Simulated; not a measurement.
## BiB (model cell, started as zinc blende): heat capacity C_V against temperature, fitted and tested on a withheld row

The structure was built from a prototype and need not be the compound's stable phase.

System: BiB (model cell, started as zinc blende), 1 B and 1 Bi in the cell, space group F-43m. Cell as run: a = 3.858, b = 3.858, c = 3.858 Å, angles 60.0, 60.0, 60.0°, 2 atoms. From the study “BiB (model cell, started as zinc blende): phonons and vibrational spectra”.

Method: DFT PBEsol, scalar-relativistic, plane waves, PAW. Settings shared by all rows: cutoff 420 eV, 20×20×20 k-mesh, 4×4×4 q-mesh, fixed occupations. The program's warnings: phonon interpolation lacks quadrupole term. Without the field, the optical modes at Γ form one degenerate level at 530 cm⁻¹. With the macroscopic field of the longitudinal modes the top of the zone-centre spectrum lies at 538 cm⁻¹, against 530 cm⁻¹ without it. The tensors are the static, non-resonant ones, while 532 nm light (2.33 eV) lies above the computed gap.

Harmonic thermodynamic functions per atom, from the density of states. Interpolated from a 4×4×4 q mesh.

Results; the value marked ? is withheld:

| temperature (K) | heat capacity C_V (J/mol-atom/K) |
| --- | --- |
| 0 | 0.00 |
| 50 | 6.89 |
| 100 | 10.94 |
| 200 | 16.30 |
| 300 | 19.85 |
| 400 | 21.73 |
| 500 | ? |
| 600 | 23.38 |
| 700 | 23.78 |
| 800 | 24.04 |
| 900 | 24.22 |
| 1000 | 24.36 |

What heat capacity C_V should the row at temperature = 500 K hold? Fit a suitable law to the other rows.

**Law.** At high temperature the harmonic heat capacity approaches 3R as C_V = 3R (1 − Θ²/20T² + b/T⁴), a parabola in 1/T², with Θ the second-moment Debye temperature. Only rows above 0.85 × 3R are used. In symbols, C_V = c0 + c1 w + c2 w², w = 10⁴/T², with heat capacity C_V in J/mol-atom/K.

**Fit.** Least squares on 6 rows gives c0 = 24.9456, c1 = -60.15 and c2 = 139.185.

| temperature (K) | w | computed | fit | computed − fit |
| --- | --- | --- | --- | --- |
| 400 | 0.0625 | 21.73 | 21.730 | 0.000 |
| 600 | 0.027778 | 23.38 | 23.382 | -0.002 |
| 700 | 0.020408 | 23.78 | 23.776 | 0.004 |
| 800 | 0.015625 | 24.04 | 24.040 | 0.000 |
| 900 | 0.012346 | 24.22 | 24.224 | -0.004 |
| 1000 | 0.01 | 24.36 | 24.358 | 0.002 |

The intercept, 24.95, stands against 3R = 24.94 J/(mol K). From the linear term, Θ = √(−20 × 10⁴ c1 / c0) = 694 K.

**Prediction.** At temperature = 500 K, w = 0.04, so the law predicts 22.762 J/mol-atom/K. The computed value is 22.77 J/mol-atom/K, 0.008 above the prediction (under 0.1 % of it). The row lies between fitted rows, so this is an interpolation. The miss is 2.9 times the rms residual of the fit, 0.003.

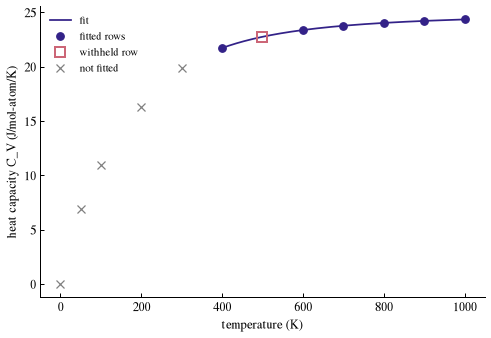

The rows, the fitted law and the withheld row.

Measured cost: 10 min on 4 threads of Intel Xeon 6975P-C (Granite Rapids), shared host (DFPT phonons, PBEsol, BiB, 2 atoms, k-mesh 20×20×20, cutoff 420 eV, q-mesh 4×4×4).

[Hosts, paths, dates, database ids (printed as entryN), source tags and the programs' standing remarks are cut or masked in the printed files.]
